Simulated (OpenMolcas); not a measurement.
# Excited-state calculation, with input and output: PO (part 1 of 3)

- system: PO (Phosphorus monoxide), multiplicity 2, SMILES O=[P]
- method: CASSCF/ANO-RCC-VDZP, DKH2, PCM solvent carbontetrachloride (OpenMolcas 26.06)

The geometry comes from this level: PBE0-D4/def2-TZVP.

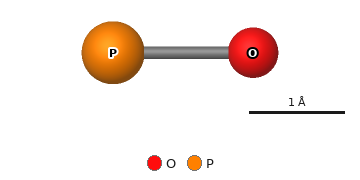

Fig. 1: The structure as given in the input (ball-and-stick view, seen on its broad side).

## Key numbers

```json
{"quantity": "outcome", "value": "converged"}
{"quantity": "total energy", "value": "−416.554716 hartree"}
{"quantity": "CASSCF energy", "value": "−416.554716 hartree"}
{"quantity": "basis functions", "value": "32"}
{"quantity": "hardware", "value": "1 thread of Arm Neoverse V1, 24 GiB of memory available, shared host"}
{"quantity": "wall time", "value": "12 s"}
{"quantity": "peak memory", "value": "0.38 GiB"}
```

## Input file
```
* OP CASSCF
>>> EXPORT MOLCAS_PRINT=2

&GATEWAY
  XBAS
  O.ANO-RCC-VDZP
  P.ANO-RCC-VDZP
  End of Basis
  ZMAT
  O1
  P2 1 1.47399
  End of ZMAT
  RF-Input
  PCM-Model
  Solvent=carbontetrachloride
  End of RF-Input

&SEWARD
  Relativistic
  R02E00

&RASSCF
  FileOrb
  $CurrDir/step2.RasOrb
  Spin
  2
  Nactel
  9 0 0
  Inactive
  7
  Ras2
  8
  CIRoot
  6 6 1
  OrbListing
  Few
  OrbAppear
  Compact
  RFRoot
  1
```

Run as:
```bash
export MOLCAS_MEM=1860
pymolcas step11.input > step11.log
```

## Log
```
--- Start Module: gateway ---

                                              &GATEWAY

                       available to each process: 1.9 GB of memory, 1 thread

++    Symmetry information:
      ---------------------

                    Character Table for C1

                             E
                    a        1  x, y, xy, Rz, z, xz, Ry, yz, Rx, I
--

++    Basis set information:
      ----------------------

      Basis set label: O.ANO-RCC...3S2P1D.

      Electronic valence basis set:
      ------------------
      Associated Effective Charge   8.000000 au
      Associated Actual Charge      8.000000 au
      Nuclear Model: Point charge

      Shell  nPrim  nBasis  Cartesian Spherical Contaminant
         s      14       3        X
         p       9       2        X
         d       4       1                 X

      Basis set label: P.ANO-RCC...4S3P1D.

      Electronic valence basis set:
      ------------------
      Associated Effective Charge  15.000000 au
      Associated Actual Charge     15.000000 au
      Nuclear Model: Point charge

      Shell  nPrim  nBasis  Cartesian Spherical Contaminant
         s      17       4        X
         p      12       3        X
         d       5       1                 X
--

++    Molecular structure info:
      -------------------------

                    ************************************************
                    **** Cartesian Coordinates / bohr, angstrom ****
                    ************************************************

     Center  Label                x              y              z                     x              y              z
        1      O1               0.000000       0.000000       0.000000              0.000000       0.000000       0.000000
        2      P2               0.000000       0.000000       2.785437              0.000000       0.000000       1.473990
--

            Nuclear Potential Energy             43.08120494 au

--- Stop Module: gateway /rc=_RC_ALL_IS_WELL_ ---

--- Start Module: seward ---

                                              &SEWARD

                       available to each process: 1.9 GB of memory, 1 thread

               SEWARD will generate:
                  Multipole Moment integrals up to order  2
                  Kinetic Energy integrals
                  Nuclear Attraction integrals (point charge)
                  One-Electron Hamiltonian integrals
                  Velocity integrals
                  Relativistic Douglas-Kroll-Hess integrals:
                    - Parametrization         : EXP
                    - DKH order of Hamiltonian: 2
                    - DKH order of Properties : 0
                         - multipole moment operators
                         - electric potential operators
                         - contact operators
                  Reaction Field integrals (PCM)
                  Orbital angular momentum around (  0.0000   0.0000   1.8369 )
                  Velocity quadrupole around (  0.0000   0.0000   1.8369 )
                  Atomic mean-field integrals
                  Two-Electron Repulsion integrals

                   Integrals are discarded if absolute value <: 1.00E-14
                   Integral cutoff threshold is set to       <: 1.00E-16

            Nuclear Potential Energy             43.08120494 au

      Basis set specifications :
      Symmetry species         a
      Basis functions           32

--- Stop Module: seward /rc=_RC_ALL_IS_WELL_ ---
--- Module seward spent 1 second ---

--- Start Module: rasscf ---

                                              &RASSCF

                       available to each process: 1.9 GB of memory, 1 thread

      Header of the ONEINT file:
      --------------------------

      OrdInt status: non-squared

      Cartesian coordinates in angstrom:
      -----------------------------------------------------
      No.  Label        X            Y            Z
      -----------------------------------------------------
       1   O1         0.00000000   0.00000000   0.00000000
       2   P2         0.00000000   0.00000000   1.47399000
      -----------------------------------------------------
      Nuclear repulsion energy =   43.08120494

++    Wave function specifications:
      -----------------------------

      Number of closed shell electrons          14
      Number of electrons in active shells       9
      Max number of holes in RAS1 space          0
      Max nr of electrons in RAS3 space          0
      Number of inactive orbitals                7
      Number of active orbitals                  8
      Number of secondary orbitals              17
      Spin quantum number                      0.5
      State symmetry                             1
--

++    Orbital specifications:
      -----------------------

      Symmetry species                           1
                                                 a
      Frozen orbitals                            0
      Inactive orbitals                          7
      Active orbitals                            8
      RAS1 orbitals                              0
      RAS2 orbitals                              8
      RAS3 orbitals                              0
      Secondary orbitals                        17
      Deleted orbitals                           0
      Number of basis functions                 32
--

++    CI expansion specifications:
      ----------------------------

      Number of CSFs                          2352
      Number of determinants                  3920
      Number of root(s) required                 6
      Root chosen for geometry opt.              6
      CI roots used                              1     2     3     4     5     6
      weights                                0.167 0.167 0.167 0.167 0.167 0.167
      highest root included in the CI            6
      max. size of the explicit Hamiltonian    200
--

++    Optimization specifications:
      ----------------------------

      RASSCF algorithm: Conventional
      Maximum number of macro iterations       200
      Maximum number of SX iterations          100
      Threshold for RASSCF energy            1.000E-08
      Threshold for max MO rotation          1.000E-01
      Threshold for max BLB element          1.000E-04
      Level shift parameter                  5.000E-01
      Make Quasi-Newton update

      Polarizable Continuum Model (PCM) activated
      Solvent: carbontetrachloride
      Version: Dielectric
      Average area for surface element on the cavity boundary: 0.4000 angstrom^2
      Minimum radius for added spheres: 0.2000 angstrom
      Calculation type: equilibrium

      Reaction field from state:            1
--

      The MO-coefficients are taken from the file:
      step2.RasOrb
      Title: RASSCF average (pseudo-natural) orbitals

      Total molecular charge    0.00

      ************************************************************************************************************************
      *                                            Wave function control section                                             *
      ************************************************************************************************************************

                                         RASSCF iterations: Energy and convergence statistics
                                         ----------------------------------------------------

          iter iter root      energy       change     param      element    value   shift minimum  type update hh:mm:ss
 Nr of preliminary CI iterations:   5
        1   1    7    0  -416.43150392    0.00E+00  -4.12E-03    7  24 1 -1.71E-03*  0.15   0.00    SX    NO    0:00:00
        2   1    7    0  -416.43151122   -7.31E-06* -1.12E-03   10  16 1  6.58E-04*  0.15   0.00    SX    NO    0:00:00
        3   3    7    0  -416.43154181   -3.06E-05* -9.41E-04    9  25 1 -1.12E-03*  0.15   0.00    SX    NO    0:00:00
        4   9    7    0  -416.43150671    3.51E-05* -6.39E-04    7  19 1  9.64E-04*  0.15   0.00    SX    NO    0:00:00
        5   3    7    0  -416.43149771    9.00E-06* -4.31E-04    7  19 1  4.82E-04*  0.15   0.03    LS   YES    0:00:00
        6   4    7    0  -416.43149346    4.24E-06* -3.10E-04    7  27 1  1.18E-03*  0.15  -0.03    LS   YES    0:00:00
        7   4    7    0  -416.43149583   -2.36E-06* -9.57E-04    7  19 1  6.95E-04*  0.15   1.06    QN   YES    0:00:00
        8   7    6    0  -416.43149461    1.21E-06* -6.06E-04    7  27 1  1.76E-04*  0.15   0.09    LS   YES    0:00:00
        9   5    7    0  -416.43149257    2.05E-06* -4.29E-04    7  19 1  6.03E-04*  0.15  -0.01    LS   YES    0:00:00
       10   4    6    0  -416.43149371   -1.14E-06* -7.16E-04    7  27 1  3.13E-04*  0.15   1.03    QN   YES    0:00:00
       11   5    5    0  -416.43149275    9.62E-07* -4.86E-04    7  27 1  9.37E-05   0.15   0.03    LS   YES    0:00:00
       12   4    6    0  -416.43149224    5.08E-07* -3.44E-04    7  27 1  2.95E-04*  0.15  -0.01    LS   YES    0:00:00
       13   4    6    0  -416.43149249   -2.49E-07*  5.76E-04    7  27 1  1.56E-04*  0.15   1.03    QN   YES    0:00:00
       14   4    5    0  -416.43149209    3.96E-07*  3.94E-04    7  27 1  1.49E-05   0.15   0.02    LS   YES    0:00:00
       15   4    5    0  -416.43149201    8.15E-08*  2.82E-04    7  27 1  1.28E-04*  0.15  -0.02    LS   YES    0:00:00
       16   3    5    0  -416.43149203   -1.74E-08*  3.77E-04    7  27 1  4.84E-05   0.15   1.61    QN   YES    0:00:00
       17   3    5    0  -416.43149187    1.61E-07*  2.60E-04    7  19 1 -1.51E-05   0.15   0.01    LS   YES    0:00:00
       18   3    5    0  -416.43149189   -2.03E-08*  4.18E-04    7  27 1  3.31E-05   0.15   0.95    QN   YES    0:00:00
       19   3    5    0  -416.43149183    5.98E-08*  2.84E-04    7  27 1 -2.09E-05   0.15   0.03    LS   YES    0:00:00
       20   4    5    0  -416.43149187   -4.49E-08*  3.54E-04    7  27 1  1.57E-05   0.15   0.98    QN   YES    0:00:00
       21   3    5    0  -416.43149183    4.75E-08*  2.42E-04    7  27 1 -1.65E-05   0.15   0.02    LS   YES    0:00:00
       22   3    5    0  -416.43149187   -3.94E-08* -2.87E-04   14  21 1 -6.08E-06   0.15   0.98    QN   YES    0:00:00
       23   3    4    0  -416.43149183    3.37E-08* -1.97E-04    7  27 1 -1.19E-05   0.15   0.02    LS   YES    0:00:00
       24   2    4    0  -416.43149185   -2.20E-08* -2.06E-04   14  21 1 -6.28E-06   0.15   0.98    QN   YES    0:00:00
       25   2    4    0  -416.43149184    1.85E-08* -1.40E-04    7  27 1 -7.44E-06   0.15   0.03    LS   YES    0:00:00
       26   1    4    0  -416.43149185   -1.28E-08* -1.25E-04   14  21 1 -4.18E-06   0.15   0.98    QN   YES    0:00:00
       27   1    4    0  -416.43149184    8.28E-09   1.75E-06    7  27 1 -4.20E-06   0.15   0.03    QN   YES    0:00:00
      Convergence after 27 iterations
       28   1    4    0  -416.43149184   -1.16E-09   1.75E-06    7  27 1 -3.00E-06   0.15   0.03    QN   YES    0:00:00

      ************************************************************************************************************************
                                                      Wave function printout:
                       occupation of active orbitals, and spin coupling of open shells (u,d: Spin up or down)
      ************************************************************************************************************************

      Note: transformation to natural orbitals
      has been made, which may change the order of the CSFs.

      printout of CI-coefficients larger than  0.05 for root  1
      energy=    -416.554716
      conf/sym  11111111     Coeff  Weight
             2  22220u00  -0.94607 0.89505
             6  222udu00   0.14741 0.02173
            28  22u20ud0   0.08342 0.00696
            69  22202u00   0.13982 0.01955
           110  2u2du200  -0.09084 0.00825
           149  22022u00   0.06289 0.00396
           156  22020u20  -0.06158 0.00379
           273  22uudud0   0.05301 0.00281
           294  2u2ud200  -0.09478 0.00898

      printout of CI-coefficients larger than  0.05 for root  2
      energy=    -416.553765
      conf/sym  11111111     Coeff  Weight
             1  2222u000   0.94626 0.89540
            27  22u2u0d0  -0.08303 0.00689
            38  2u22du00  -0.11144 0.01242
            39  2u22ud00   0.10384 0.01078
           109  2u2d2u00  -0.09064 0.00822
           150  2202u200   0.06299 0.00397
           155  2202u020   0.06159 0.00379
           210  2022u200   0.14059 0.01977
           293  2u2u2d00   0.09453 0.00894
           346  2uu2udd0  -0.05150 0.00265

      printout of CI-coefficients larger than  0.05 for root  3
      energy=    -416.408772
      conf/sym  11111111     Coeff  Weight
             3  222200u0   0.92941 0.86380
             4  2222000u  -0.05377 0.00289
             9  222ud0u0  -0.07563 0.00572
            21  22u22000  -0.10490 0.01100
            24  22u20200  -0.10802 0.01167
            42  2u220du0   0.07365 0.00542
            44  2u220ud0  -0.05022 0.00252
            71  222020u0  -0.11231 0.01261
           112  2u2dudu0   0.10473 0.01097
           151  220220u0  -0.08187 0.00670
           153  220202u0  -0.08240 0.00679
           213  202202u0  -0.11270 0.01270
           295  2u2uddu0   0.10658 0.01136

      printout of CI-coefficients larger than  0.05 for root  4
      energy=    -416.368235
      conf/sym  11111111     Coeff  Weight
             2  22220u00   0.07231 0.00523
             6  222udu00   0.34075 0.11611
             7  222uud00  -0.72233 0.52177
            37  2u222000  -0.10969 0.01203
            40  2u220200   0.54058 0.29222
            69  22202u00   0.09366 0.00877
           110  2u2du200  -0.07736 0.00598
           294  2u2ud200   0.09034 0.00816
           525  220uud20  -0.05250 0.00276

      printout of CI-coefficients larger than  0.05 for root  5
      energy=    -416.367444
      conf/sym  11111111     Coeff  Weight
             1  2222u000  -0.07176 0.00515
             5  222u2000   0.53312 0.28422
             8  222u0200  -0.11443 0.01309
            38  2u22du00  -0.79992 0.63987
            39  2u22ud00  -0.07206 0.00519
           109  2u2d2u00  -0.07627 0.00582
           210  2022u200   0.09357 0.00875
           293  2u2u2d00  -0.09151 0.00837
           839  2u02du20   0.05858 0.00343

      printout of CI-coefficients larger than  0.05 for root  6
      energy=    -416.336019
      conf/sym  11111111     Coeff  Weight
             5  222u2000   0.47780 0.22829
             8  222u0200  -0.51251 0.26267
            38  2u22du00   0.33873 0.11474
            39  2u22ud00   0.58785 0.34557
            70  2220u200  -0.08680 0.00753
           109  2u2d2u00   0.11474 0.01316
           210  2022u200   0.08113 0.00658
```
